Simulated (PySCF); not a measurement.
**Core-level calculation, with input and output: CH7NO3Si**

- system: CH7NO3Si, SMILES CO[Si](N)(O)O
- method: delta-SCF UKS PBE0, pcX-2 on the ionised atom, pcseg-1 elsewhere, spin-free X2C (PySCF 2.14.0)

Figures and captions count atoms from 1; the log counts them from 0 in places.

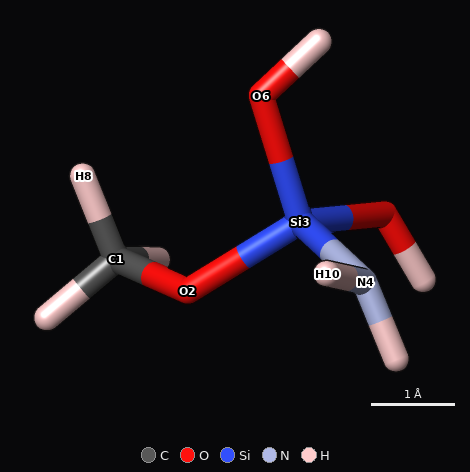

Figure 1. The input geometry (stick view, seen at a tilt; atoms are numbered from 1 in the order of the input). Bond lengths as drawn: C–H 1.10 to 1.11 Å, C–O 1.40 Å, H–N 1.01 Å, H–O 0.96 Å, N–Si 1.71 Å and O–Si 1.65 to 1.66 Å.

**Results in brief**

```csv
quantity,value
outcome,converged
hardware,"1 CPU thread, shared host"
wall time,32 s
peak memory,0.63 GiB
```

**The input**
```
{"job": {"kind": "xps", "xc": "PBE0"}, "charge": 0, "multiplicity": 1}
C     -1.468115    -1.312716    -0.553008
O     -0.147940    -1.054147    -0.158767
Si     0.378041     0.429652     0.340788
N      2.025592     0.356584     0.803952
O      0.145328     1.562959    -0.846865
O     -0.569507     0.864981     1.619070
H     -1.754994    -0.718145    -1.439213
H     -2.186224    -1.087050     0.254455
H     -1.561229    -2.379482    -0.810259
H      2.229686    -0.133320     1.669025
H      2.734922     0.139481     0.112443
H      0.720765     1.529960    -1.614727
H     -0.552635     1.799828     1.841595
```

The first line tells a small driver script what to run in PySCF; the rest is the geometry in Å.

Run as:
```bash
OMP_NUM_THREADS=1 python <driver script> task.json out
```

**The program's output**
```
ground state, core basis on atom 0 (C), 154 functions
  cycle   1  E = -612.41578441  |g| = 1.02e+00
  cycle   2  E = -612.24028974  |g| = 1.41e+00
  cycle   3  E = -612.60922496  |g| = 8.55e-02
  cycle   4  E = -612.61019089  |g| = 4.75e-02
  cycle   5  E = -612.61065246  |g| = 6.55e-03
  cycle   6  E = -612.61066025  |g| = 2.86e-03
  cycle   7  E = -612.61066144  |g| = 6.27e-04
  cycle   8  E = -612.61066120  |g| = 1.96e-04
  E(ground) = -612.61030691 Eh
hole in C 1s of atom 0
  cycle   1  E = -601.35428858  |g| = 1.50e+00
  cycle   2  E = -599.92942560  |g| = 2.17e+00
[... 68 cycles left out ...]
  cycle   1  E = -592.07085996  |g| = 2.23e+00
  cycle   2  E = -591.94139121  |g| = 1.98e+00
  cycle   3  E = -592.84245372  |g| = 3.17e-01
  cycle   4  E = -592.85576823  |g| = 2.15e-01
  cycle   5  E = -592.87293988  |g| = 2.42e-02
  cycle   6  E = -592.87308502  |g| = 1.32e-02
  cycle   7  E = -592.87315410  |g| = 2.08e-03
  cycle   8  E = -592.87315709  |g| = 1.10e-03
  cycle   9  E = -592.87315730  |g| = 5.10e-04
  cycle  10  E = -592.87315785  |g| = 1.40e-04
  E(ion) = -592.87335484 Eh   <S^2> = 0.7577   hole on atom = 1.000   binding energy = 537.916 eV
```

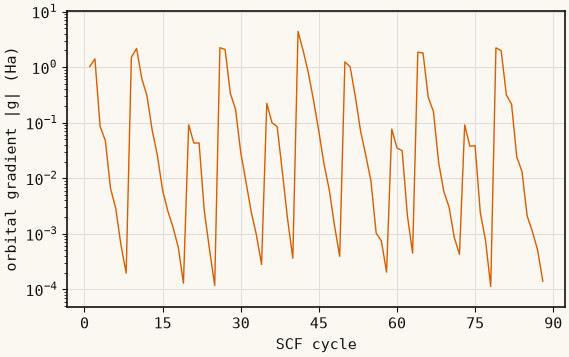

Figure 2. Convergence of the self-consistent field: orbital gradient |g| against the SCF cycle. All cycles printed in the log are drawn one after another.

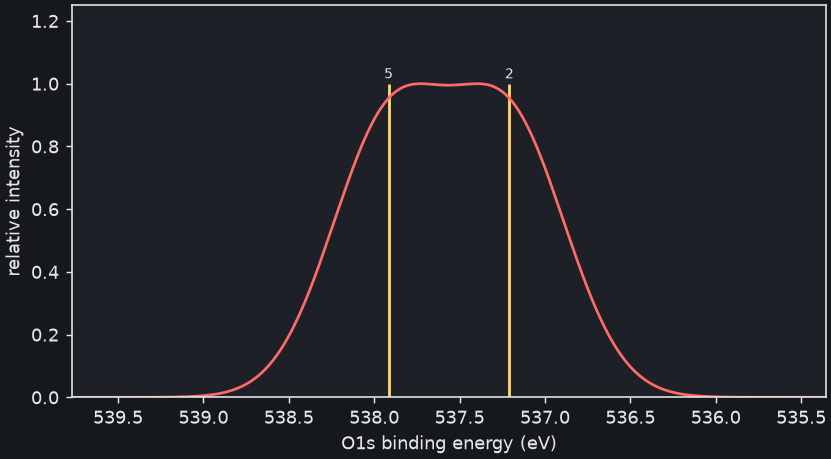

Figure 3. O1s binding energies by ΔSCF of the atoms computed, labelled by atom number, with a Gaussian envelope of 0.8 eV full width. They run from 537.21 eV (atom 2) to 537.92 eV (atom 5).

Hardware used: one thread of Intel Xeon 6975P-C. The machine was shared with other jobs.
